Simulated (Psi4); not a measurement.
# SF2 (sulfur difluoride): CCSD/def2-TZVP

What is the vertical singlet–triplet gap of SF2 (sulfur difluoride) at CCSD/def2-TZVP? 

The calculation is run with Psi4 1.11.

1 further run of the same task is left out (set aside as unsound or not needed).

### 1 Starting point

The species is SF2 (3 atoms), meant as a singlet with charge 0. SMILES: `FSF`. Geometry: relaxed at PBE0-D4/def2-TZVP.

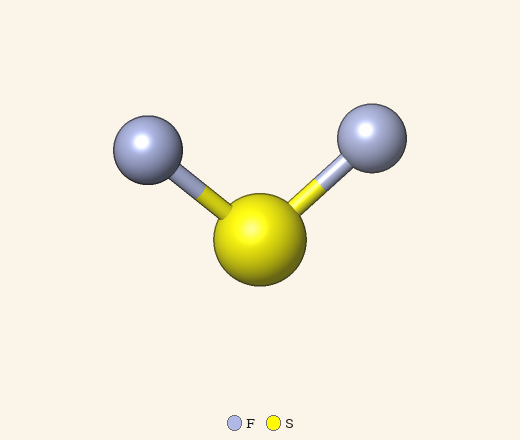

Viewed from a chosen angle; fluorine light blue, sulfur yellow.

### 2 The energy at CCSD/def2-TZVP

input.in

```
memory 1600 MB

molecule mol {
  F      0.440140     1.116450     0.365400
  S     -0.601990     0.126530    -0.315250
  F      0.161840    -1.242970    -0.050150
  symmetry c1
}

set puream true
set e_convergence 1e-09
set d_convergence 1e-08
set scf_type pk
set num_frozen_docc 7

e, wfn = energy("ccsd/def2-TZVP", return_wfn=True)
```

Run with:

```bash
$ psi4 -i input.in -o input.out -n 1
```

input.out:

```text
[...]
  Running in c1 symmetry.
[...]
  Nuclear repulsion =  113.601141047721853
[...]
  Multiplicity = 1
[...]
  Nalpha       = 17
  Nbeta        = 17
[...]
    Number of basis functions: 99
[...]
   @RHF iter   1:  -596.39668458310314   -4.22781e-01   3.89350e-03 ADIIS/DIIS
[...]
   @RHF iter  11:  -596.44961977484957   -6.13909e-12   2.94880e-09 DIIS
[...]
    Orbital Energies [Eh]
    ---------------------
    Doubly Occupied:
       1A    -92.112866     2A    -26.346784     3A    -26.346772
       4A     -9.102481     5A     -6.783522     6A     -6.782023
       7A     -6.779677     8A     -1.672335     9A     -1.630622
      10A     -0.986651    11A     -0.775199    12A     -0.751412
      13A     -0.749702    14A     -0.705347    15A     -0.671274
      16A     -0.603687    17A     -0.396210
[...]
  @RHF Final Energy:  -596.44961977484957
   => Energetics <=
    Nuclear Repulsion Energy =            113.6011410477218533
    One-Electron Energy =               -1053.7083945491510804
    Two-Electron Energy =                 343.6576337265796042
    Total Energy =                       -596.4496197748496797
[...]
 Multipole Moments:
 ------------------------------------------------------------------------------------
     Multipole            Electronic (a.u.)      Nuclear  (a.u.)        Total (a.u.)
 ------------------------------------------------------------------------------------
 L = 1.  Multiply by 2.5417464519 to convert [e a0] to [Debye]
 Dipole X            :          0.3421633           -0.8932284           -0.5510651
 Dipole Y            :         -0.0640332            0.1671378            0.1031046
 Dipole Z            :         -0.0000000            0.0000000           -0.0000000
 Magnitude           :                                                    0.5606276
[...]
      * MP2 total energy                      = -597.117060705445169
[...]
      * CCSD total energy                     = -597.131294925843804
[...]
```

Wall time 30 s (1 thread of AMD EPYC 7R43 (Zen 3), shared host); peak memory 0.88 GiB.

### 3 The triplet

f2s.xyz

```xyz
3
F2S
F      0.440140     1.116450     0.365400
S     -0.601990     0.126530    -0.315250
F      0.161840    -1.242970    -0.050150
```

run.py

```python
import numpy as np
from ase.calculators.psi4 import Psi4
from ase.io import read

a = read('f2s.xyz')
calc = Psi4(atoms=a, method='ccsd', basis='def2-TZVP', memory='1600MB', num_threads=1, charge=0, multiplicity=3, label='f2s', reference='uhf')
calc.psi4.set_options({'puream': True, 'e_convergence': 1e-09, 'd_convergence': 1e-08, 'scf_type': 'pk', 'num_frozen_docc': 7, 'maxiter': 100})
a.calc = calc

print(f'energy: {a.get_potential_energy():.6f} eV')
```

Run with:

```bash
$ python run.py
```

f2s.dat:

```text
[...]
  Running in c1 symmetry.
[...]
  Nuclear repulsion =  113.601141047721853
[...]
  Multiplicity = 3
[...]
  Nalpha       = 18
  Nbeta        = 16
[...]
    Number of basis functions: 99
[...]
   @UHF iter   1:  -596.28389948431914   -3.09996e-01   4.21444e-03 DIIS/ADIIS
[...]
   @UHF iter  14:  -596.35814824405691   -7.95808e-12   9.88585e-09 DIIS
[...]
   @S^2 Observed:                2.030828187E+00
[...]
    Orbital Energies [Eh]
    ---------------------
    Alpha Occupied:
       1A    -92.147154     2A    -26.343847     3A    -26.343828
       4A     -9.131704     5A     -6.825844     6A     -6.820455
       7A     -6.804211     8A     -1.691722     9A     -1.647995
      10A     -1.047295    11A     -0.822444    12A     -0.774432
      13A     -0.760824    14A     -0.716454    15A     -0.668987
      16A     -0.667801    17A     -0.481688    18A     -0.300484
    Alpha Virtual:
      19A      0.101073    20A      0.343250    21A      0.368407
      22A      0.382375    23A      0.473566    24A      0.475567
      25A      0.495322    26A      0.536445    27A      0.577925
[...]
  @UHF Final Energy:  -596.35814824405691
   => Energetics <=
    Nuclear Repulsion Energy =            113.6011410477218533
    One-Electron Energy =               -1053.4040573350762315
    Two-Electron Energy =                 343.4447680432974153
    Total Energy =                       -596.3581482440570198
  UHF NO Occupations:
  HONO-2 :   16  A 1.9874533
  HONO-1 :   17  A 1.0000000
[...]
 Multipole Moments:
 ------------------------------------------------------------------------------------
     Multipole            Electronic (a.u.)      Nuclear  (a.u.)        Total (a.u.)
 ------------------------------------------------------------------------------------
 L = 1.  Multiply by 2.5417464519 to convert [e a0] to [Debye]
 Dipole X            :          0.4396065           -0.7914226           -0.3518161
 Dipole Y            :         -0.0924101            0.1663427            0.0739326
 Dipole Z            :          0.2302129           -0.4144543           -0.1842414
 Magnitude           :                                                    0.4039623
[...]
      * MP2 total energy                      = -597.016065761577579
[...]
      * CCSD total energy                     = -597.028507889286402
```

On the terminal:

```text
energy: -16245.973196 eV
```

It took 87 s on 1 thread of AMD EPYC 7R43 (Zen 3), shared host; peak memory 0.93 GiB.

### 4 Summary of results

At CCSD/def2-TZVP, 7 core orbitals frozen:

| quantity | value |
| --- | --- |
| singlet: total energy | -597.13129 Eh |
| singlet: HOMO energy (Hartree–Fock orbitals) | -10.78 eV |
| singlet: LUMO energy (Hartree–Fock orbitals) | 2.48 eV |
| singlet: HOMO–LUMO gap (Hartree–Fock orbitals) | 13.26 eV |
| singlet: correlation energy (7 core orbitals frozen) | -681.7 mEh |
| singlet: T1 diagnostic | 0.014 |
| triplet: total energy | -597.02851 Eh |
| triplet: HOMO energy (Hartree–Fock orbitals) (highest over α and β) | -8.18 eV |
| triplet: LUMO energy (Hartree–Fock orbitals) (lowest over α and β) | 0.24 eV |
| triplet: correlation energy (7 core orbitals frozen) | -670.4 mEh |
| triplet: ⟨S²⟩ of the reference determinant | 2.031 |
| triplet: T1 diagnostic | 0.029 |
| vertical energy of the triplet above the singlet | 2.797 eV |

What this shows: At this shape the triplet lies 2.80 eV (270 kJ/mol) above the singlet.
